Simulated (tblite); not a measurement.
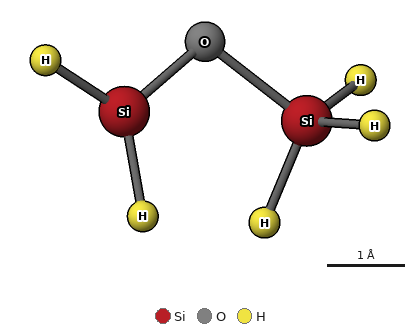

Fig. 1: The starting structure (ball-and-stick view, seen at a tilt). Bond lengths as drawn: H–Si 1.40 to 1.49 Å and O–Si 1.66 to 1.74 Å.

## Geometry relaxation of Si$_{2}$H$_{5}$O

- system: Si$_{2}$H$_{5}$O, multiplicity 2
- method: GFN2-xTB geometry optimisation, gas phase (tblite 0.8.0)

Input file:
```
{"job": {"kind": "relax", "xc": "GFN2-xTB", "basis": "xTB"}, "charge": 0, "multiplicity": 2}
Si     1.483936    -0.372488    -0.474863
O      0.158358    -0.582294     0.508607
Si    -1.191950     0.188823    -0.266705
H      2.791098    -0.644860     0.055447
H      1.360722     0.273064    -1.713095
H     -1.099426    -0.084095    -1.710870
H     -2.463938    -0.346374     0.237903
H     -1.039896     1.641065     0.022160
```

The first line tells a small driver script what to run in tblite; the rest is the geometry in Å.

Command:
```bash
OMP_NUM_THREADS=1 python <driver script> task.json out
```

The program's output:
```
step      E/eV     max force
  0    -274.39069    2.472
  1    -274.52317    1.728
  2    -274.62927    1.326
  3    -274.68446    1.140
  4    -274.87596    1.169
  5    -274.92774    0.879
  6    -275.03093    0.624
  7    -275.05510    0.514
  8    -275.07849    0.599
  9    -275.10822    0.552
 10    -275.14946    0.603
 11    -275.18209    0.518
 12    -275.20101    0.395
 13    -275.21719    0.438
 14    -275.23771    0.565
 15    -275.26563    0.631
 16    -275.28572    0.482
 17    -275.30124    0.344
 18    -275.31187    0.319
 19    -275.32176    0.295
 20    -275.33155    0.227
 21    -275.33865    0.180
 22    -275.34251    0.178
 23    -275.34577    0.203
 24    -275.34964    0.187
 25    -275.35575    0.178
 26    -275.36595    0.144
 27    -275.36783    0.083
 28    -275.36870    0.077
 29    -275.36908    0.059
 30    -275.36951    0.045
 31    -275.36975    0.053
 32    -275.36993    0.036
 33    -275.37015    0.045
 34    -275.37045    0.041
 35    -275.37067    0.030
 36    -275.37078    0.027
 37    -275.37084    0.027
 38    -275.37091    0.027
 39    -275.37105    0.035
 40    -275.37129    0.054
 41    -275.37161    0.065
 42    -275.37190    0.047
 43    -275.37206    0.040
 44    -275.37214    0.042
 45    -275.37220    0.032
 46    -275.37229    0.019
 47    -275.37240    0.019
 48    -275.37252    0.023
 49    -275.37260    0.019
 50    -275.37263    0.014
 51    -275.37264    0.012
 52    -275.37267    0.015
 53    -275.37270    0.024
 54    -275.37277    0.034
 55    -275.37289    0.041
 56    -275.37307    0.037
 57    -275.37321    0.024
 58    -275.37328    0.013
 59    -275.37329    0.010
 60    -275.37330    0.011
 61    -275.37332    0.012
 62    -275.37335    0.011
 63    -275.37338    0.010
 64    -275.37339    0.005
```

Trajectory as extended XYZ (Å, eV, eV/Å), 26 of the 33 frames kept, from step=0 to step=64:
```
8
Properties=species:S:1:pos:R:3:forces:R:3 step=0 energy=-274.39069
Si    1.4839   -0.3725   -0.4749    0.6380  -1.2200   0.9040
O     0.1584   -0.5823    0.5086   -1.1120   1.3200  -1.7710
Si   -1.1919    0.1888   -0.2667    0.4510  -0.3390   1.0820
H     2.7911   -0.6449    0.0554   -0.2110   0.1030   0.3580
H     1.3607    0.2731   -1.7131   -0.0790   0.5980  -0.7420
H    -1.0994   -0.0841   -1.7109   -0.1050   0.0560   0.1840
H    -2.4639   -0.3464    0.2379    0.4510  -0.0190   0.1080
H    -1.0399    1.6411    0.0222   -0.0330  -0.4980  -0.1230
8
Properties=species:S:1:pos:R:3:forces:R:3 step=2 energy=-274.62927
Si    1.5051   -0.4228   -0.4623   -0.1280  -0.5820  -0.9360
O     0.1119   -0.5236    0.4321    0.8080   0.0460  -0.1510
Si   -1.1785    0.1777   -0.2288   -0.9930   0.5470  -0.6880
H     2.7909   -0.6407    0.0804    0.2790   0.1150   0.6750
H     1.3599    0.2929   -1.7289    0.1340   0.0060   0.4440
H    -1.1056   -0.0800   -1.6966   -0.1750   0.1240   0.3680
H    -2.4430   -0.3490    0.2457    0.1370  -0.1700   0.2930
H    -1.0418    1.6184    0.0170   -0.0620  -0.0870  -0.0060
8
Properties=species:S:1:pos:R:3:forces:R:3 step=6 energy=-275.03093
Si    1.5536   -0.6438   -0.6022    0.1650  -0.0760   0.2960
O     0.1729   -0.4156    0.2760   -0.1360  -0.0740  -0.1400
Si   -1.2490    0.2200   -0.2586    0.4850  -0.0790   0.2600
H     2.7769   -0.5907    0.2329   -0.6040   0.0990  -0.1230
H     1.4068    0.3272   -1.6749    0.3490  -0.0140  -0.1220
H    -1.1718   -0.0549   -1.6838   -0.3450   0.0760  -0.2710
H    -2.4232   -0.4121    0.3471    0.3240   0.0300   0.0790
H    -1.0674    1.6427    0.0221   -0.2380   0.0370   0.0210
8
Properties=species:S:1:pos:R:3:forces:R:3 step=8 energy=-275.07849
Si    1.5673   -0.6807   -0.6175   -0.1430   0.1780   0.0920
O     0.1884   -0.4116    0.2513   -0.0090  -0.2000  -0.0460
Si   -1.2294    0.2197   -0.2537   -0.0800   0.1280  -0.1100
H     2.7340   -0.5743    0.2515   -0.2130   0.0220   0.0810
H     1.4409    0.3261   -1.6656    0.3400  -0.1150  -0.1530
H    -1.2071   -0.0468   -1.7105   -0.2800   0.1540   0.2310
H    -2.4082   -0.4262    0.3751    0.5750   0.1550  -0.0590
H    -1.0869    1.6666    0.0280   -0.1900  -0.3210  -0.0360
8
Properties=species:S:1:pos:R:3:forces:R:3 step=10 energy=-275.14946
Si    1.5780   -0.7328   -0.6392   -0.2060   0.4990  -0.2690
O     0.2042   -0.4149    0.1993   -0.0910  -0.2240   0.0710
Si   -1.2090    0.2316   -0.2590   -0.3690   0.0720  -0.3480
H     2.6531   -0.5446    0.2984    0.2160  -0.0710   0.3120
H     1.5260    0.3171   -1.6681    0.2700  -0.3070  -0.1170
H    -1.2892   -0.0175   -1.7217   -0.1250   0.1550   0.3250
H    -2.3294   -0.4353    0.4160    0.3230   0.0290   0.0330
H    -1.1347    1.6692    0.0328   -0.0170  -0.1530  -0.0070
8
Properties=species:S:1:pos:R:3:forces:R:3 step=12 energy=-275.20101
Si    1.5789   -0.7425   -0.6590    0.1030   0.3810   0.0320
O     0.2001   -0.4336    0.1628   -0.1760  -0.0730  -0.0950
Si   -1.2034    0.2437   -0.2794   -0.1580  -0.0580  -0.0950
H     2.5931   -0.5248    0.3496    0.1780  -0.1410   0.1800
H     1.6145    0.2936   -1.6880    0.1460  -0.1690  -0.2200
H    -1.3661    0.0170   -1.7122   -0.0420   0.0720  -0.0920
H    -2.2415   -0.4388    0.4494   -0.1630  -0.2240   0.2580
H    -1.1768    1.6584    0.0355    0.1130   0.2130   0.0320
8
Properties=species:S:1:pos:R:3:forces:R:3 step=16 energy=-275.28572
Si    1.6104   -0.6751   -0.6527    0.2370  -0.0160   0.3950
O     0.1530   -0.4693    0.0686    0.2100   0.1770  -0.3960
Si   -1.2523    0.2526   -0.3018   -0.1430  -0.0490   0.3190
H     2.5582   -0.5334    0.4637   -0.2000  -0.0090  -0.2640
H     1.7752    0.2307   -1.7863    0.0000  -0.0450   0.0860
H    -1.4855    0.0838   -1.7318   -0.0720   0.0180  -0.0500
H    -2.1588   -0.4969    0.5571   -0.1050   0.0460  -0.0450
H    -1.2012    1.6804    0.0418    0.0730  -0.1220  -0.0440
8
Properties=species:S:1:pos:R:3:forces:R:3 step=18 energy=-275.31187
Si    1.6392   -0.6827   -0.6430    0.0630   0.1530  -0.0470
O     0.1559   -0.4473   -0.0006    0.0670   0.0990  -0.1530
Si   -1.2801    0.2528   -0.2884    0.0600  -0.0920  -0.1070
H     2.5459   -0.5335    0.4912   -0.0720   0.0260  -0.1140
H     1.8109    0.2175   -1.7964    0.0400  -0.1890   0.2530
H    -1.5192    0.1013   -1.7364   -0.1180   0.0240   0.2370
H    -2.1541   -0.5171    0.5912   -0.0450   0.0930  -0.0880
H    -1.1997    1.6818    0.0410    0.0040  -0.1130   0.0180
8
Properties=species:S:1:pos:R:3:forces:R:3 step=20 energy=-275.33155
Si    1.6742   -0.6978   -0.6466   -0.0750   0.1500  -0.1280
O     0.1644   -0.4230   -0.1019    0.0010   0.0040  -0.0160
Si   -1.2948    0.2517   -0.2890    0.0500  -0.1190  -0.1590
H     2.4948   -0.5187    0.5360    0.0910   0.0210   0.0200
H     1.8919    0.1854   -1.7958    0.0890  -0.1260   0.1310
H    -1.6009    0.1351   -1.7237   -0.1360  -0.0420   0.1770
H    -2.1101   -0.5326    0.6357   -0.0390   0.0860  -0.1140
H    -1.2206    1.6728    0.0440    0.0200   0.0270   0.0890
8
Properties=species:S:1:pos:R:3:forces:R:3 step=24 energy=-275.34964
Si    1.7257   -0.6838   -0.6441   -0.0360  -0.1120   0.1220
O     0.1660   -0.3963   -0.2976   -0.0570   0.0080  -0.0380
Si   -1.3174    0.2408   -0.3061    0.0450   0.1570   0.0620
H     2.4114   -0.4893    0.6252    0.0610   0.0440  -0.0850
H     2.0912    0.1018   -1.8072    0.0850   0.0770  -0.0190
H    -1.8020    0.1912   -1.6804   -0.0950  -0.1550  -0.0460
H    -2.0196   -0.5473    0.6989   -0.0820  -0.0270  -0.0770
H    -1.2564    1.6557    0.0699    0.0780   0.0070   0.0800
8
Properties=species:S:1:pos:R:3:forces:R:3 step=26 energy=-275.36595
Si    1.7384   -0.6901   -0.6322    0.0650  -0.0540   0.0500
O     0.1666   -0.3677   -0.3933   -0.0980   0.0030   0.0140
Si   -1.3234    0.2488   -0.3112   -0.0140   0.1430  -0.0080
H     2.4195   -0.4682    0.6394   -0.0420   0.0270  -0.0930
H     2.1786    0.0741   -1.7890    0.0350   0.0250   0.0210
H    -1.9081    0.1695   -1.6455    0.0050  -0.0640  -0.0520
H    -2.0319   -0.5419    0.6827   -0.0250  -0.1090   0.0520
H    -1.2408    1.6484    0.1077    0.0740   0.0280   0.0160
8
Properties=species:S:1:pos:R:3:forces:R:3 step=28 energy=-275.36870
Si    1.7335   -0.6954   -0.6304    0.0060  -0.0010  -0.0310
O     0.1636   -0.3681   -0.3753   -0.0340  -0.0130   0.0280
Si   -1.3237    0.2572   -0.3091   -0.0750  -0.0030   0.0160
H     2.4360   -0.4687    0.6249   -0.0290   0.0220  -0.0210
H     2.1619    0.0846   -1.7835    0.0300  -0.0050   0.0260
H    -1.8921    0.1528   -1.6516    0.0130  -0.0090  -0.0060
H    -2.0529   -0.5443    0.6720    0.0440  -0.0090  -0.0160
H    -1.2276    1.6548    0.1116    0.0450   0.0180   0.0030
8
Properties=species:S:1:pos:R:3:forces:R:3 step=30 energy=-275.36951
Si    1.7290   -0.6966   -0.6331   -0.0380   0.0150  -0.0190
O     0.1601   -0.3745   -0.3577   -0.0060  -0.0010   0.0020
Si   -1.3254    0.2605   -0.3084   -0.0220  -0.0290  -0.0040
H     2.4362   -0.4678    0.6181   -0.0150   0.0160  -0.0040
H     2.1554    0.0896   -1.7827    0.0180  -0.0060   0.0180
H    -1.8805    0.1483   -1.6578    0.0140   0.0100   0.0290
H    -2.0527   -0.5462    0.6691    0.0190   0.0060  -0.0110
H    -1.2231    1.6595    0.1109    0.0290  -0.0100  -0.0100
8
Properties=species:S:1:pos:R:3:forces:R:3 step=34 energy=-275.37045
Si    1.7284   -0.6954   -0.6350   -0.0020  -0.0070   0.0230
O     0.1560   -0.3703   -0.3909   -0.0150   0.0030  -0.0280
Si   -1.3308    0.2589   -0.3110    0.0340   0.0090   0.0210
H     2.4135   -0.4549    0.6268   -0.0160   0.0060  -0.0040
H     2.1971    0.0757   -1.7771   -0.0120   0.0120  -0.0060
H    -1.9141    0.1557   -1.6461    0.0070  -0.0040  -0.0190
H    -2.0329   -0.5515    0.6777   -0.0160  -0.0240   0.0200
H    -1.2182    1.6546    0.1143    0.0210   0.0050  -0.0080
8
Properties=species:S:1:pos:R:3:forces:R:3 step=36 energy=-275.37078
Si    1.7280   -0.6964   -0.6348    0.0070  -0.0020   0.0090
O     0.1544   -0.3653   -0.4103   -0.0040  -0.0180  -0.0200
Si   -1.3329    0.2574   -0.3095    0.0060   0.0040   0.0120
H     2.4030   -0.4490    0.6303   -0.0100   0.0030   0.0130
H     2.2117    0.0710   -1.7734   -0.0180   0.0080  -0.0090
H    -1.9249    0.1594   -1.6419    0.0030  -0.0100  -0.0040
H    -2.0279   -0.5568    0.6843    0.0080   0.0020  -0.0080
H    -1.2125    1.6526    0.1138    0.0100   0.0130   0.0070
8
Properties=species:S:1:pos:R:3:forces:R:3 step=38 energy=-275.37091
Si    1.7279   -0.6971   -0.6343    0.0050   0.0100  -0.0050
O     0.1538   -0.3654   -0.4149    0.0040  -0.0240  -0.0100
Si   -1.3329    0.2574   -0.3078   -0.0040   0.0040  -0.0150
H     2.4006   -0.4481    0.6318   -0.0090   0.0030   0.0140
H     2.2105    0.0716   -1.7733   -0.0170  -0.0010   0.0020
H    -1.9238    0.1596   -1.6419    0.0020  -0.0080   0.0170
H    -2.0273   -0.5585    0.6858    0.0140   0.0110  -0.0140
H    -1.2099    1.6533    0.1132    0.0060   0.0050   0.0120
8
Properties=species:S:1:pos:R:3:forces:R:3 step=40 energy=-275.37129
Si    1.7289   -0.6973   -0.6332    0.0040   0.0250  -0.0150
O     0.1512   -0.3692   -0.4356    0.0080  -0.0210   0.0040
Si   -1.3318    0.2582   -0.3062    0.0020   0.0050  -0.0540
H     2.3871   -0.4423    0.6401   -0.0090   0.0030  -0.0010
H     2.2152    0.0701   -1.7728   -0.0150  -0.0130   0.0230
H    -1.9304    0.1605   -1.6377   -0.0030   0.0000   0.0310
H    -2.0179   -0.5616    0.6893    0.0080   0.0150  -0.0020
H    -1.2034    1.6545    0.1148    0.0040  -0.0140   0.0130
8
Properties=species:S:1:pos:R:3:forces:R:3 step=44 energy=-275.37214
Si    1.7311   -0.6939   -0.6308    0.0120  -0.0210   0.0120
O     0.1438   -0.3782   -0.5177   -0.0050   0.0000  -0.0040
Si   -1.3263    0.2582   -0.3117   -0.0170  -0.0060   0.0100
H     2.3302   -0.4148    0.6657    0.0110   0.0060   0.0070
H     2.2601    0.0528   -1.7618   -0.0040   0.0180  -0.0070
H    -1.9809    0.1684   -1.6123   -0.0160   0.0060  -0.0380
H    -1.9762   -0.5678    0.7025    0.0020   0.0090   0.0160
H    -1.1829    1.6482    0.1247    0.0170  -0.0120   0.0040
8
Properties=species:S:1:pos:R:3:forces:R:3 step=46 energy=-275.37229
Si    1.7318   -0.6949   -0.6298   -0.0110   0.0010   0.0060
O     0.1428   -0.3766   -0.5333    0.0010  -0.0030   0.0010
Si   -1.3271    0.2570   -0.3120   -0.0010  -0.0110  -0.0080
H     2.3223   -0.4102    0.6699    0.0070   0.0030   0.0010
H     2.2685    0.0503   -1.7594   -0.0100   0.0070   0.0050
H    -1.9903    0.1708   -1.6097   -0.0070   0.0040  -0.0150
H    -1.9707   -0.5694    0.7070    0.0100   0.0130   0.0050
H    -1.1783    1.6460    0.1259    0.0130  -0.0130   0.0050
8
Properties=species:S:1:pos:R:3:forces:R:3 step=48 energy=-275.37252
Si    1.7307   -0.6958   -0.6273   -0.0090   0.0150  -0.0150
O     0.1404   -0.3795   -0.5507    0.0050  -0.0160   0.0050
Si   -1.3266    0.2548   -0.3142   -0.0030   0.0030  -0.0130
H     2.3115   -0.4032    0.6748    0.0070   0.0010   0.0070
H     2.2702    0.0509   -1.7554   -0.0060  -0.0040   0.0120
H    -1.9980    0.1731   -1.6090   -0.0030   0.0030   0.0070
H    -1.9619   -0.5688    0.7123    0.0040   0.0080  -0.0030
H    -1.1674    1.6414    0.1281    0.0040  -0.0090   0.0000
8
Properties=species:S:1:pos:R:3:forces:R:3 step=52 energy=-275.37267
Si    1.7296   -0.6931   -0.6264    0.0100  -0.0100   0.0040
O     0.1381   -0.3878   -0.5475   -0.0050  -0.0090   0.0000
Si   -1.3262    0.2550   -0.3169    0.0040  -0.0060   0.0070
H     2.3133   -0.4021    0.6753    0.0000   0.0040  -0.0040
H     2.2628    0.0546   -1.7551    0.0060   0.0110  -0.0030
H    -1.9964    0.1723   -1.6116   -0.0040   0.0080   0.0020
H    -1.9609   -0.5653    0.7116   -0.0120  -0.0010   0.0030
H    -1.1613    1.6392    0.1292    0.0020   0.0030  -0.0090
8
Properties=species:S:1:pos:R:3:forces:R:3 step=54 energy=-275.37277
Si    1.7296   -0.6914   -0.6270    0.0080  -0.0200   0.0260
O     0.1371   -0.3947   -0.5332   -0.0020  -0.0030   0.0010
Si   -1.3269    0.2546   -0.3164    0.0100  -0.0190   0.0010
H     2.3247   -0.4048    0.6715   -0.0130   0.0040  -0.0180
H     2.2539    0.0604   -1.7563    0.0070   0.0190  -0.0120
H    -1.9895    0.1720   -1.6158    0.0010   0.0080   0.0100
H    -1.9704   -0.5626    0.7093   -0.0100   0.0040   0.0000
H    -1.1595    1.6393    0.1264    0.0000   0.0070  -0.0070
8
Properties=species:S:1:pos:R:3:forces:R:3 step=56 energy=-275.37307
Si    1.7293   -0.6898   -0.6272   -0.0040  -0.0160   0.0330
O     0.1324   -0.4196   -0.5178    0.0080   0.0040   0.0050
Si   -1.3252    0.2509   -0.3158    0.0100  -0.0250  -0.0090
H     2.3350   -0.4014    0.6667   -0.0260   0.0000  -0.0230
H     2.2376    0.0767   -1.7539    0.0060   0.0180  -0.0180
H    -1.9811    0.1757   -1.6201    0.0080   0.0010   0.0220
H    -1.9851   -0.5564    0.7081    0.0000   0.0140  -0.0110
H    -1.1441    1.6366    0.1184   -0.0010   0.0030   0.0010
8
Properties=species:S:1:pos:R:3:forces:R:3 step=58 energy=-275.37328
Si    1.7287   -0.6911   -0.6270    0.0040   0.0020  -0.0030
O     0.1294   -0.4375   -0.5176    0.0040   0.0020   0.0060
Si   -1.3212    0.2476   -0.3160   -0.0030  -0.0020  -0.0050
H     2.3294   -0.3944    0.6659   -0.0120  -0.0020   0.0020
H     2.2296    0.0874   -1.7503    0.0030   0.0020  -0.0090
H    -1.9785    0.1793   -1.6189    0.0030  -0.0060   0.0060
H    -1.9871   -0.5524    0.7088   -0.0030   0.0080  -0.0030
H    -1.1313    1.6340    0.1135    0.0040  -0.0040   0.0050
8
Properties=species:S:1:pos:R:3:forces:R:3 step=62 energy=-275.37335
Si    1.7293   -0.6905   -0.6286    0.0000   0.0020  -0.0050
O     0.1302   -0.4422   -0.5062   -0.0020   0.0050  -0.0020
Si   -1.3198    0.2474   -0.3165    0.0060   0.0010   0.0100
H     2.3305   -0.3961    0.6641    0.0000   0.0000   0.0050
H     2.2223    0.0922   -1.7528    0.0030   0.0000  -0.0030
H    -1.9718    0.1766   -1.6211   -0.0010  -0.0020  -0.0090
H    -1.9920   -0.5485    0.7062   -0.0090  -0.0010   0.0060
H    -1.1297    1.6338    0.1135    0.0040  -0.0050  -0.0020
8
Properties=species:S:1:pos:R:3:forces:R:3 step=64 energy=-275.37339
Si    1.7296   -0.6893   -0.6294   -0.0030   0.0000   0.0000
O     0.1298   -0.4450   -0.5050   -0.0010   0.0000  -0.0030
Si   -1.3195    0.2463   -0.3161    0.0010   0.0000   0.0050
H     2.3289   -0.3952    0.6643    0.0010   0.0000   0.0000
H     2.2208    0.0950   -1.7534    0.0020   0.0010   0.0000
H    -1.9705    0.1756   -1.6216    0.0010   0.0000  -0.0020
H    -1.9960   -0.5467    0.7066   -0.0010   0.0010   0.0010
H    -1.1243    1.6321    0.1132   -0.0010  -0.0010  -0.0010
```

Key numbers:

- outcome: converged
- total energy: −275.3734 eV
- hardware: 1 CPU thread, shared host
- peak memory: 0.18 GiB

Run time: the GFN2-xTB geometry optimisation behind this (8 atoms in its input) took 0.38 s (wall time) on one thread of AMD EPYC 9R45. The machine was shared, so the time is rough.
